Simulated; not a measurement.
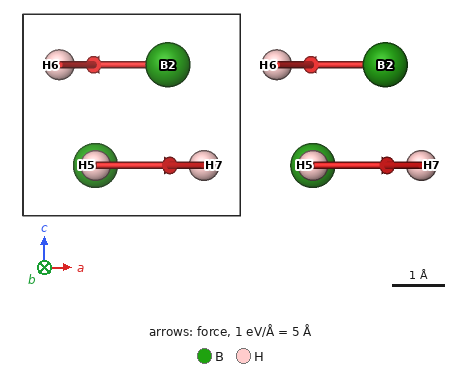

Starting geometry of a crystal of BH3 (built on the Ni3Sn (D0_19)_194 type) (coarse preliminary run) with the computed forces as red arrows. Style: ball-and-stick. Shown: the cell of the calculation, repeated 2 × 1 × 1 with one cell outlined, along the b axis.

Case: Ni3Sn (D0_19) type (P6_3/mmc, No. 194).

Theory: DFT PBE, scalar-relativistic, plane waves, PAW.

Input
```yaml
crystal:
  lattice:
    - [4.8534289976, 0.0, 0.0]
    - [-2.4267144988, 4.2031928074, 0.0]
    - [0.0, 0.0, 3.8956256174]
  atoms:
    - { symbol: B, position: [0.3333333333, 0.6666666667, 0.25] }
    - { symbol: B, position: [0.6666666667, 0.3333333333, 0.75] }
    - { symbol: H, position: [0.833, 0.666, 0.25] }
    - { symbol: H, position: [0.167, 0.833, 0.75] }
    - { symbol: H, position: [0.334, 0.167, 0.25] }
    - { symbol: H, position: [0.167, 0.334, 0.75] }
    - { symbol: H, position: [0.833, 0.167, 0.25] }
    - { symbol: H, position: [0.666, 0.833, 0.75] }
basis:
  ecutwfc: 420
kpoints:
  mp_grid: { grid: [6, 6, 4] }
hamiltonian:
  xc: pbe
scf:
  occupations: { method: gaussian, width: 0.1 }
  lower_state_search: "off"
output:
  forces: true
  stress: true
  eigenvalues: true
relax:
  adjacent_minimum: "off"
  f_tol: 0.04
  max_steps: 70
  cell: { stress_tol: 0.4 }
```

Run as
```bash
dft run input.yaml --threads 1 --pin off --max-ram 2560MiB --backend cpu --events-out ev --progress --plain --runs-dir out
```

What follows when this structure is relaxed?

Answer. It isn't relaxed: the largest force vector, on H atoms, is 0.32 eV/Å. The atoms end up moving mostly along the starting forces (cosine between the two patterns 1.00). After 15 accepted moves (16 points after the start) the energy has fallen by 1450 meV per atom. Largest force component: 0.32 eV/Å at the start, 0.03 eV/Å at the end. The pressure goes from −20.43 to 0.19 GPa. The SCF was repeated once at an unchanged geometry on a basis and grid sized afresh for the cell, which shifted the energy by 1.3 meV per atom at most. The largest moves relative to the cell, 0.47 Å, are those of H3, H4, H5, H6, H7 and H8. H4 goes along [1 −1 0]. B stays in place. Cell: a = b 4.853 → 5.371 Å (+10.7 %), c 3.896 → 1.954 Å (−49.8 %). Volume −38.6 %. Among the contacts that change: B1–B1 3.896 → 1.954 Å, B1–H4 2.398 → 1.454 Å. New bonds form: B1–H4 (2.40 → 1.45 Å), B1–H6 (2.40 → 1.45 Å), B1–H8 (2.40 → 1.45 Å), B2–H3 (2.40 → 1.45 Å). The space group stays P6_3/mmc (No. 194).

Limits of the set-up: the k-point mesh is coarse for a cell with partly filled bands.

The PBE cell relaxation behind this (8 atoms in its input) took 14 s of wall time on one thread of Intel Xeon 6975P-C (Granite Rapids), with a peak memory of 0.36 GiB. The host was shared, so the time is rough. The program was a development build.
